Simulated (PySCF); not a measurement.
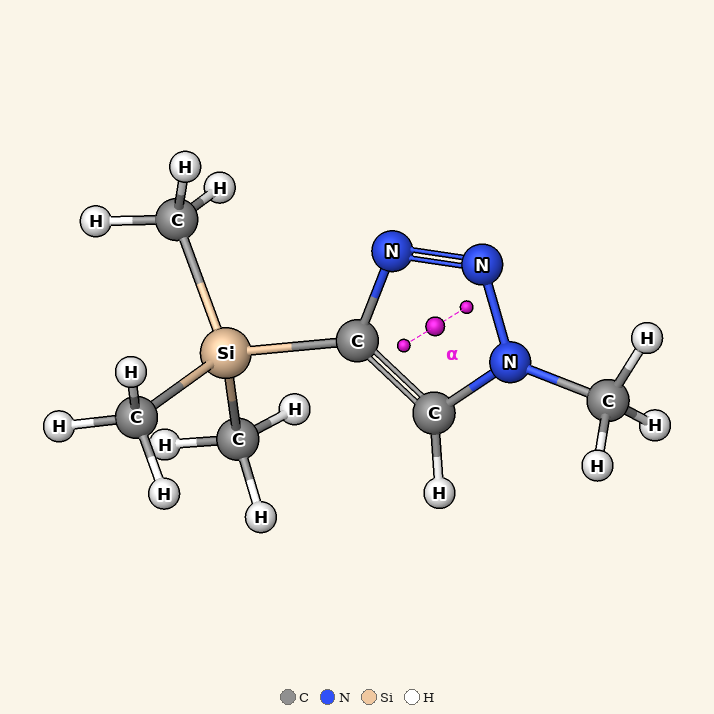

The small points mark where nucleus-independent chemical shifts (NICS) were computed: at the centre of each lettered ring and 1 Å above and below it. Computed geometry: GFN2-xTB optimisation. No frequency run is at hand to confirm it as a minimum. Method: GIAO PBE0/pcSseg-1 NMR shielding, non-relativistic, gas phase (PySCF 2.14.0).

Give NICS(0), NICS(1) and the out-of-plane component NICS(1)zz for each ring (means of the two sides).

```tsv
ring	members	NICS(0)	NICS(1)	NICS(1)zz
α	C2N3	−12.6	−13.3	−33.3
```

Values in ppm.

What do the values say about the ring currents?

Answer. Ring α: diatropic, as in an aromatic ring. NICS is one index among several.

The geometry is semi-empirical. Around Si such bond lengths and angles can be off by a tenth of an ångström or more and by several degrees, and values that hang on the shape move with them.

The PBE0/pcSseg-1 NMR shielding run behind this (23 atoms in its input) took 55 s of wall time on one thread of Arm Neoverse V1, with a peak memory of 1.2 GiB. The host was shared with other jobs.
